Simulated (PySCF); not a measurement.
C$_{2}$H$_{9}$FO$_{2}$Si$_{3}$ (SMILES O[SiH2]/C(F)=C\[SiH2]O[SiH3])

```yaml
atoms:
  - { symbol: O, position_ang: [0.7188, 0.9355, -1.6238] }
  - { symbol: Si, position_ang: [1.9495, 0.7552, -0.5940] }
  - { symbol: C, position_ang: [1.7973, -0.8359, 0.4389] }
  - { symbol: F, position_ang: [2.9882, -1.1750, 1.0235] }
  - { symbol: C, position_ang: [0.7674, -1.6420, 0.6804] }
  - { symbol: Si, position_ang: [-0.9891, -1.4834, 0.0478] }
  - { symbol: O, position_ang: [-1.4548, 0.0838, -0.0169] }
  - { symbol: Si, position_ang: [-2.0557, 1.4179, 0.6983] }
  - { symbol: H, position_ang: [-0.1781, 0.7793, -1.3248] }
  - { symbol: H, position_ang: [2.0444, 1.8614, 0.3650] }
  - { symbol: H, position_ang: [3.1095, 0.6300, -1.4656] }
  - { symbol: H, position_ang: [0.9646, -2.5095, 1.3027] }
  - { symbol: H, position_ang: [-1.1584, -1.9204, -1.3375] }
  - { symbol: H, position_ang: [-1.8866, -2.1696, 0.9780] }
  - { symbol: H, position_ang: [-3.0479, 1.0181, 1.6927] }
  - { symbol: H, position_ang: [-2.6468, 2.1519, -0.4171] }
  - { symbol: H, position_ang: [-0.9293, 2.1147, 1.3158] }
```

Geometry: GFN2-xTB.

These are results of PBE0/pcSseg-1, SCF density, gas phase, non-relativistic in PySCF 2.14.0, not measurements.

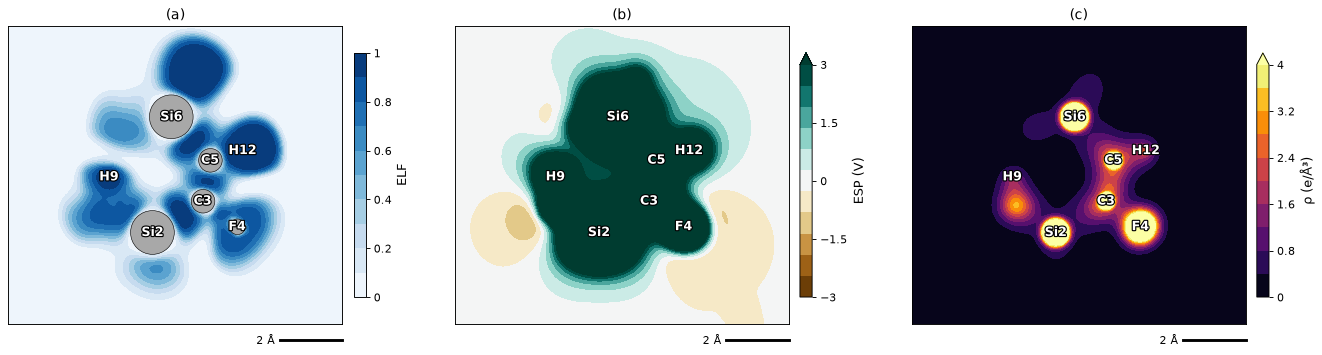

Figure 1. (a) ELF; (b) molecular electrostatic potential; (c) electron density on the plane of atoms C3, C5 and H12. Grey discs cover the atomic cores in the ELF map.

### Interpret the plot.

- The section cuts through Si, C, F and H sites.
- C–C (1.33 Å): ρ at the midpoint is about 2.3 e/Å³; the ELF peaks at about 0.95 between the atoms: a short, multiple covalent bond.
- C–F (1.37 Å): ρ at the midpoint is about 2.1 e/Å³, with its minimum of 1.6 e/Å³ about 0.5 Å from C; the ELF peaks at about 0.85 between the atoms; a shared but strongly polarised pair.
- C–Si (1.87 Å): ρ at the midpoint is about 0.95 e/Å³; the ELF peaks at about 0.95 between the atoms; a shared electron pair.
- C–H (1.09 Å): ρ is about 2 e/Å³ halfway; the ELF climbs to about 1 towards the hydrogen, as it does in any bond to H; a covalent bond by its length.
- The ELF also peaks beside F4 and O1, away from the bonds: lone-pair regions.
- In this plane, outside the dense part of the molecule, the potential is most negative (−1.3 V) near O1, which lies off the plane.

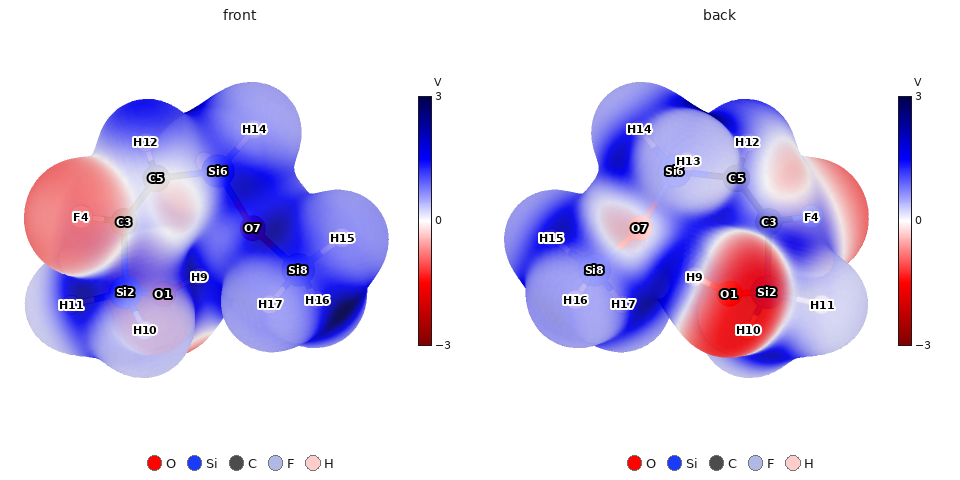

Figure 2. The electrostatic potential painted on the density surface at 0.004 e/bohr³, seen from the front and from behind; red is negative and blue positive.

### Describe the electrostatic potential map.

The most negative region (about −1.6 V, or −37 kcal/mol for a unit charge) lies over O1, the most positive (about +2.8 V, or +65 kcal/mol for a unit charge) over Si6 and Si8. O1 is a likely acceptor of a hydrogen bond.

Cost: the PBE0/pcSseg-1 NMR shielding run behind this (17 atoms in its input) took 47 s on one thread of Arm Neoverse V1, with a peak memory of 0.92 GiB. The host was shared with other jobs, which can slow a run.
